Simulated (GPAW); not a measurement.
# Ga2STe monolayer in an electric field, part 2 of 2

How does Ga2STe monolayer screen a perpendicular field?

GPAW 26.7.0; GPAW, PAW setups; layer in a repeated cell with vacuum, relaxation of atoms and in-plane cell (the session's first sound run).

So far. Step 5 (Field on): The dipole is now -0.0971 e Å, against -0.048 in the run without a field.

**7. Field on**

Level of this step: GPAW, PAW setups; slab in vacuum (GPAW).

File run.py:

```python
import json
import numpy as np
from ase import Atoms
from gpaw import GPAW, PW
from gpaw.external import ConstantElectricField

slab = Atoms(
    ['Te', 'Ga', 'Ga', 'S'],
    positions=[
        [-0.00000, 2.25149, 8.00000],
        [0.00000, -0.00000, 9.37638],
        [0.00000, 0.00000, 11.85089],
        [-0.00000, 2.25149, 12.81958]],
    cell=[[3.8997, -0.0, 0.0], [-1.94985, 3.37723, 0.0], [0.0, 0.0, 20.8196]],
    pbc=[True, True, False])

slab.calc = GPAW(mode=PW(400), xc='PBE', kpts={'size': (9, 9, 1), 'gamma': True},
                 occupations={'name': 'fermi-dirac', 'width': 0.05}, nbands='200%',
                 convergence={'density': 1e-05}, maxiter=200,
                 poissonsolver={'dipolelayer': 'xy'},
                 external=ConstantElectricField(0.05, [0, 0, 1]),
                 symmetry={'tolerance': 1e-3}, txt='slab.txt')
result = {}
energy = slab.get_potential_energy()
fermi = slab.calc.get_fermi_level()
v = slab.calc.get_electrostatic_potential().mean((0, 1)) - fermi
n = slab.calc.get_pseudo_density().mean((0, 1))
L = slab.cell[2, 2]
z = np.arange(len(v)) * L / len(v)
low, high = slab.positions[:, 2].min(), slab.positions[:, 2].max()
below, above = np.interp([low - 5.8, high + 5.8], z, v)
slopes = [np.interp(x, z, np.gradient(v, z)) for x in (low - 5.8, high + 5.8)]
eps = np.array([[slab.calc.get_eigenvalues(k, s) for k in range(len(slab.calc.get_ibz_k_points()))]
                for s in range(slab.calc.get_number_of_spins())]) - fermi
top, bottom = eps[eps < 0].max(), eps[eps > 0].min()
dipole = slab.get_dipole_moment()[2]
print(f'energy {energy:.4f} eV, Fermi level {fermi:.4f} eV, dipole {dipole:.5f} e A')
print(f'potential 5.8 A off the faces, from the Fermi level: lower {below:.4f} eV, upper {above:.4f} eV')
print(f'slope of the potential there: lower {slopes[0]:.5f}, upper {slopes[1]:.5f} eV/A')
print(f'nearest levels on the mesh: {top:.4f} and {bottom:.4f} eV')
print('magnetic moment', round(slab.get_magnetic_moment(), 3))
result.update(energy=energy, fermi=fermi, dipole=dipole, below=below, above=above, slopes=slopes, edges=[top, bottom],
              z=z.tolist(), v=v.tolist(), n=n.tolist(), positions=slab.positions.tolist(),
              forces=slab.get_forces(apply_constraint=False).tolist(), moments=slab.get_magnetic_moments().tolist())
json.dump(result, open('result.json', 'w'))
```

Run with:

```console
> OMP_NUM_THREADS=1 OPENBLAS_NUM_THREADS=1 python run.py
```

What it wrote:

```text
energy -14.8729 eV, Fermi level -1.1536 eV, dipole -0.02202 e A
potential 5.8 A off the faces, from the Fermi level: lower 4.6177 eV, upper 4.9202 eV
slope of the potential there: lower 0.00008, upper -0.00010 eV/A
nearest levels on the mesh: -0.4950 and 0.4596 eV
magnetic moment 0.0
```

It took 83 s on 1 thread of Arm Neoverse V1, shared host; peak memory 0.29 GiB.

The electrostatic potential energy of an electron (without an applied field's), less the Fermi level, planar mean by z:

| z (Å) | electrostatic potential energy of an electron (without an applied field's), less the Fermi level, planar mean (eV) |
| --- | --- |
| 0 | 4.77 |
| 2 | 4.62 |
| 4 | 4.62 |
| 6 | 4.41 |
| 8 | -16.7 |
| 10 | -1.29 |
| 12 | -9.58 |
| 14 | 3.93 |
| 16 | 4.92 |
| 18 | 4.92 |
| 20 | 4.92 |

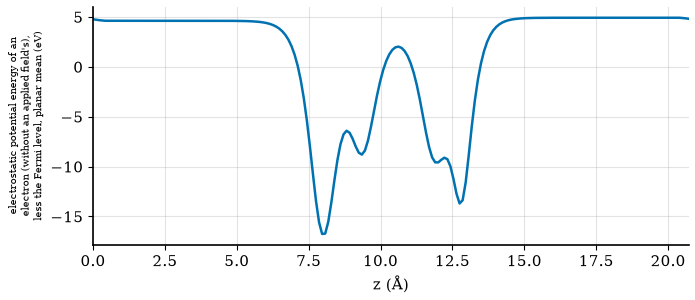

Electrostatic potential energy of an electron (without an applied field's), less the Fermi level, planar mean, plotted against z.

**8. In a field**

Changes to run.py since step 7:

```diff
@@ -20,3 +20,3 @@
                  poissonsolver={'dipolelayer': 'xy'},
-                 external=ConstantElectricField(0.05, [0, 0, 1]),
+                 external=ConstantElectricField(0.1, [0, 0, 1]),
                  symmetry={'tolerance': 1e-3}, txt='slab.txt')
```

What it wrote:

```text
energy -14.8724 eV, Fermi level -1.1630 eV, dipole 0.00304 e A
potential 5.8 A off the faces, from the Fermi level: lower 4.8028 eV, upper 4.7611 eV
slope of the potential there: lower 0.00008, upper -0.00011 eV/A
nearest levels on the mesh: -0.4998 and 0.4644 eV
magnetic moment 0.0
```

Run time: 78 s. Hardware: 1 thread; peak memory 0.29 GiB.

The dipole is now 0.00304 e Å, against -0.048 in the run without a field.

**9. Field on**

Changes to run.py since step 8:

```diff
@@ -20,3 +20,3 @@
                  poissonsolver={'dipolelayer': 'xy'},
-                 external=ConstantElectricField(0.1, [0, 0, 1]),
+                 external=ConstantElectricField(0.2, [0, 0, 1]),
                  symmetry={'tolerance': 1e-3}, txt='slab.txt')
```

What it wrote:

```text
energy -14.8752 eV, Fermi level -1.1826 eV, dipole 0.05320 e A
potential 5.8 A off the faces, from the Fermi level: lower 5.1747 eV, upper 4.4437 eV
slope of the potential there: lower 0.00007, upper -0.00011 eV/A
nearest levels on the mesh: -0.5093 and 0.4739 eV
magnetic moment 0.0
```

Run time: 78 s. Hardware: 1 thread; peak memory 0.3 GiB.

The dipole is now 0.0532 e Å, against -0.048 in the run without a field.

**10. In a field**

Changes to run.py since step 9:

```diff
@@ -20,3 +20,3 @@
                  poissonsolver={'dipolelayer': 'xy'},
-                 external=ConstantElectricField(0.2, [0, 0, 1]),
+                 external=ConstantElectricField(0.3, [0, 0, 1]),
                  symmetry={'tolerance': 1e-3}, txt='slab.txt')
```

What it wrote:

```text
energy -14.8831 eV, Fermi level -1.2033 eV, dipole 0.10345 e A
potential 5.8 A off the faces, from the Fermi level: lower 5.5489 eV, upper 4.1276 eV
slope of the potential there: lower 0.00005, upper -0.00011 eV/A
nearest levels on the mesh: -0.5186 and 0.4833 eV
magnetic moment 0.0
```

Run time: 83 s. Hardware: 1 thread; peak memory 0.3 GiB.

Electrostatic potential energy of an electron (without an applied field's), less the Fermi level, planar mean against z:

| z (Å) | electrostatic potential energy of an electron (without an applied field's), less the Fermi level, planar mean (eV) |
| --- | --- |
| 0 | 4.84 |
| 1 | 5.55 |
| 2 | 5.55 |
| 3 | 5.55 |
| 4 | 5.55 |
| 5 | 5.53 |
| 6 | 5.31 |
| 7 | 2.09 |
| 8 | -16.2 |
| 9 | -6.72 |
| 10 | -1.19 |
| 11 | 0.548 |
| 12 | -9.93 |
| 13 | -11.1 |
| 14 | 3.19 |
| 15 | 4.09 |
| 16 | 4.13 |
| 17 | 4.13 |
| 18 | 4.13 |
| 19 | 4.13 |
| 20 | 4.13 |

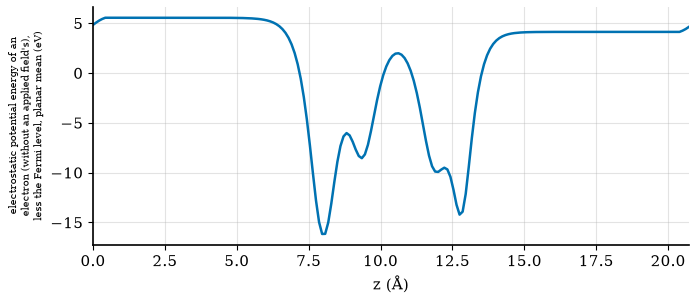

Electrostatic potential energy of an electron (without an applied field's), less the Fermi level, planar mean, plotted against z.

The dipole is now 0.103 e Å, against -0.048 in the run without a field.

**11. The series**

The members are put on one axis.

This step: induced dipole against applied field (GPAW 26.7.0).

Table of dipole along the normal by field:

```
field (V/Å)  dipole along the normal (e·Å)
     -0.200                         -0.147
     -0.100                        -0.0971
     -0.050                        -0.0721
      0.000                        -0.0477
      0.050                        -0.0220
      0.100                        0.00304
      0.200                         0.0532
      0.300                          0.103
```

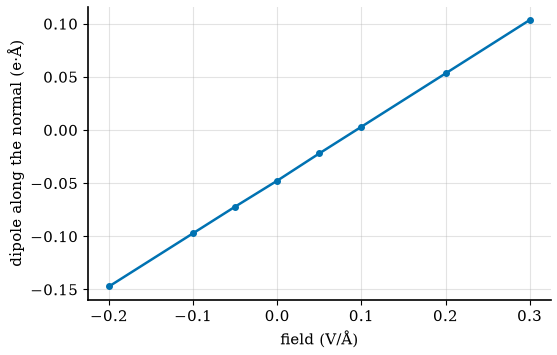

Dipole along the normal, plotted against field.

**12. A changed run**

One more run, with changed settings.

This step: GPAW, PAW setups; slab in vacuum (GPAW 26.7.0).

Changes to run.py since step 10:

```diff
@@ -4,3 +4,2 @@
 from gpaw import GPAW, PW
-from gpaw.external import ConstantElectricField
 
@@ -16,7 +15,6 @@
 
-slab.calc = GPAW(mode=PW(400), xc='PBE', kpts={'size': (9, 9, 1), 'gamma': True},
+slab.calc = GPAW(mode=PW(400), xc='PBE', kpts={'size': (1, 1, 1), 'gamma': True},
                  occupations={'name': 'fermi-dirac', 'width': 0.05}, nbands='200%',
-                 convergence={'density': 1e-05}, maxiter=200,
+                 convergence={'density': 1e-05}, maxiter=100,
                  poissonsolver={'dipolelayer': 'xy'},
-                 external=ConstantElectricField(0.3, [0, 0, 1]),
                  symmetry={'tolerance': 1e-3}, txt='slab.txt')
```

What it wrote:

```text
energy -0.5541 eV, Fermi level -1.5092 eV, dipole -0.07612 e A
potential 5.8 A off the faces, from the Fermi level: lower 5.0572 eV, upper 6.0949 eV
slope of the potential there: lower 0.00003, upper -0.00008 eV/A
nearest levels on the mesh: -0.6106 and 0.5756 eV
magnetic moment 0.0
```

The job ended after 6 s (1 thread; peak memory 0.17 GiB).

The run finished. A setting was moved off its sound value on purpose, so it serves as a test and not as the result.

The fault put into the input: one k-point (kpts = [1, 1]).

The two runs compared:

```csv
quantity,this run,sound run,difference
dipole along the normal (e·Å),-0.076122,-0.047667,-0.0285
upper work function (eV),6.0949,5.0797,1.02
lower work function (eV),5.0572,4.4330,0.624
upper ionisation energy (eV),6.7055,5.5698,1.14
```

One result that differs is the dipole along the normal, -0.0761 e·Å against -0.0477 e·Å.

**13. Results**

- work function, upper and lower face (Fermi level placed in the gap by the smearing): 5.080 and 4.433 eV
- ionisation energy from the upper face (highest filled level on the mesh): 5.57 eV
- electron affinity from the upper face (lowest empty Kohn-Sham level on the mesh): 4.62 eV
- dipole along the normal: -0.0477 e Å
- induced dipole per field: 0.501 e Å per V/Å
- out-of-plane polarisability per area, α/(ε0 A): 6.89 Å

What this shows: The field induces 0.501 e Å per V/Å, a polarisable thickness α/(ε0 A) of 6.89 Å beside 4.82 Å between the outermost nuclei. A perfect conductor would give the distance between its two image planes; a dielectric of thickness t gives t(1 - 1/ε). The two faces differ by 0.65 eV, the step that the slab's dipole makes (e p/(ε0 A) gives 0.65 eV), so the dipole layer is needed. The levels nearest the Fermi level on the mesh lie 0.945 eV apart, so the slab is gapped there: the smearing puts the Fermi level inside the gap, and from either face the ionisation energy is the work function plus 0.49 eV. Both are Kohn-Sham levels on the mesh, and semilocal gaps are too small, so the affinity tends to come out too large and the ionisation energy too small. The induced dipole is linear in the field over this range. With elements this heavy, spin-orbit coupling can move band edges by tenths of an eV. The relaxation of atoms and cell ran in a fully periodic cell without the dipole layer, so the atoms of this polar layer felt a small spurious field. The layer's cell and atoms come from the relaxation; spin-orbit coupling and temperature are left out.

[Logs are printed without paths, hosts, clocks, repeated set-up lines and the standing remarks that a program may print on its own settings, such as how far it seeks lower states.]

[Hosts, paths, dates, database ids (printed as entryN), source tags and the programs' standing remarks are cut or masked in the printed files.]
